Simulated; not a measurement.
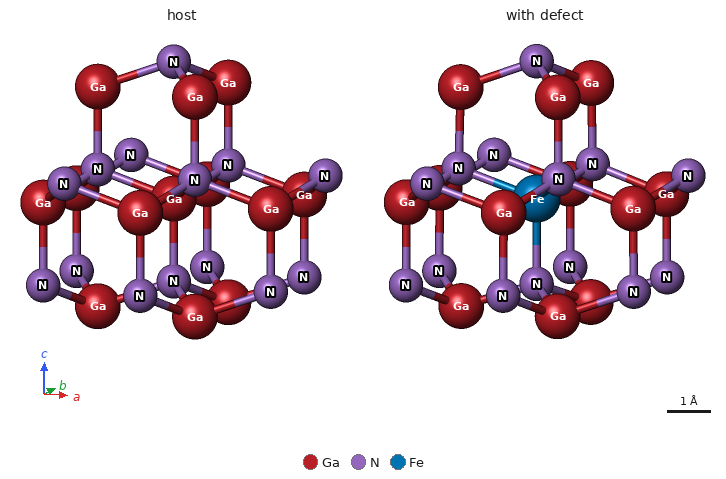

Left: perfect GaN. Right: the same region with one point defect, after relaxing the atoms in a supercell of 96 sites. Style: ball-and-stick. Shown: the atoms within 3.8 Å of one point, slightly off an axis.

These are results of DFT, PBEsol, PAW, plane waves, not measurements. Settings: plane-wave cutoff 420 eV; k-point mesh 1 × 1 × 1; mesh shifted by (0.25, 0.25, 0.25); collinear spin. Fermi-Dirac smearing of 0.01 eV. A uniform background neutralises the charged cell. The axes drawn are those of the host's conventional cell.

**Which defect is it?**

A gallium atom is replaced by iron.

The charge state of the cell is −1.

**What does the relaxation do around it?**

In the host the Ga atom has 4 N at 1.95 Å; the Fe atom ends with 4 N at 2.00 to 2.01 Å. Of the host's atoms, a nitrogen atom moves furthest from its site, by 0.06 Å. The cell's net moment is 4.00 μB.

Limits of the set-up: the cell is charged, on a uniform background, and energies carry no finite-size correction.

A run of the PBEsol relaxation behind this (96 atoms in its input) took 15 s on one NVIDIA GB300 GPU, with 8 threads of Arm Neoverse V2. The command was `dft run in.yaml --threads 8 --pin off --max-ram 118750MiB --runs-dir r --events-out ev --progress --plain --backend cuda --devices 0,`. The machine was shared, and the program was a development build.
